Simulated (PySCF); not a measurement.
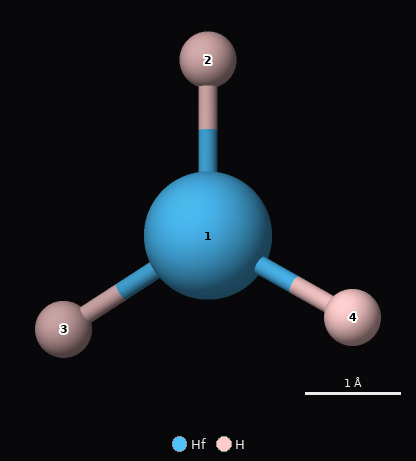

The input geometry (ball-and-stick view, seen at a tilt; atoms are numbered from 1 in the order of the input). Sticks mark near contacts. Bond lengths as drawn: H–Hf 1.86 Å.

## Run report: HfH₃, frequency calculation

- system: HfH₃, multiplicity 2
- method: UKS-based PBE0, Hf def2-TZVP with ECP60, H def2-TZVP; non-relativistic Hamiltonian with a scalar-relativistic core potential; density fitting (PySCF 2.14.0)

Log:
```
init E= -49.6775553861516
  alpha nocc = 8  HOMO = -0.202540197742204  LUMO = -0.0569817465488241
  beta  nocc = 7  HOMO = -0.292405711031466  LUMO = -0.0622131785692788
  HOMO = -0.202540197742  LUMO = -0.0622131785693  gap/eV = 3.81849
cycle= 1 E= -49.677555386152  delta_E= -4.26e-13  |g|= 5.81e-07  |ddm|= 1.84e-06
  alpha nocc = 8  HOMO = -0.202540359561142  LUMO = -0.0569819134529727
  beta  nocc = 7  HOMO = -0.292405899563858  LUMO = -0.0622133249712036
  HOMO = -0.202540359561  LUMO = -0.0622133249712  gap/eV = 3.81849
Extra cycle  E= -49.6775553861524  delta_E= -3.84e-13  |g|= 5.27e-07  |ddm|= 1.53e-06
converged SCF energy = -49.6775553861524  <S^2> = 0.75122753  2S+1 = 2.0012272
```

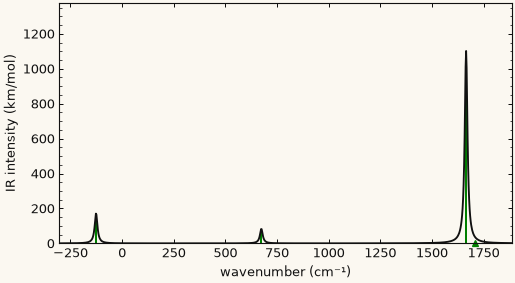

Harmonic infrared spectrum, unscaled: sticks (degenerate modes added up, dark ones marked on the axis) with a Lorentzian envelope of 16 cm⁻¹ full width, scaled to the tallest stick; imaginary modes are drawn at negative wavenumbers. 6 modes from 126i to 1709 cm⁻¹, 1 imaginary beyond 8i (126i cm⁻¹): a first-order saddle point, if the geometry is stationary. The strongest line is at 1665 cm⁻¹ (1101 km/mol). All modes, in cm⁻¹ (km/mol): 126i (172), 674 (42), 674 (42), 1665 (551), 1665 (551), 1709 (0.0).

The run was set up as follows.

Input:
```python
from pyscf import gto, scf, dft
mol = gto.M(atom='''
Hf    -0.000000    -0.000000     0.000000
H      1.861955     0.000000     0.000000
H     -0.930978     1.612501     0.000000
H     -0.930978    -1.612501     0.000000''',
    basis={'Hf': 'def2-TZVP', 'H': 'def2-TZVP'},
    ecp={'Hf': 'def2-TZVP'},
    charge=0, spin=1)
mf = dft.UKS(mol, xc='PBE0')
mf.grids.atom_grid = (75, 302)
aux = {'Hf': 'def2-universal-JKFIT', 'H': 'def2-universal-JKFIT'}
mf = mf.density_fit(auxbasis=aux)
mf.conv_tol = 1e-09
mf.diis_space = 10
mf.max_cycle = 60
mf.verbose = 4
mf.kernel()
```

The script is an equivalent of the set-up of the self-consistent field. The run itself was carried out by a driver, which started from the orbitals of the step before it where there was one and computed the further properties.

Launch command:
```bash
OMP_NUM_THREADS=2 python axn.py task.json out
```

Results in brief:

```csv
quantity,value
outcome,converged
total energy,−49.677555 hartree
⟨S²⟩,0.751
zero-point energy,0.014551 hartree
dipole moment,0.00 D
"wavenumbers, lowest and highest",126i and 1709 cm⁻¹
hardware,"2 threads of Arm Neoverse V2, 24 GiB of memory available, shared host"
wall time,10 s (CPU time 18 s)
peak memory,0.74 GiB
```
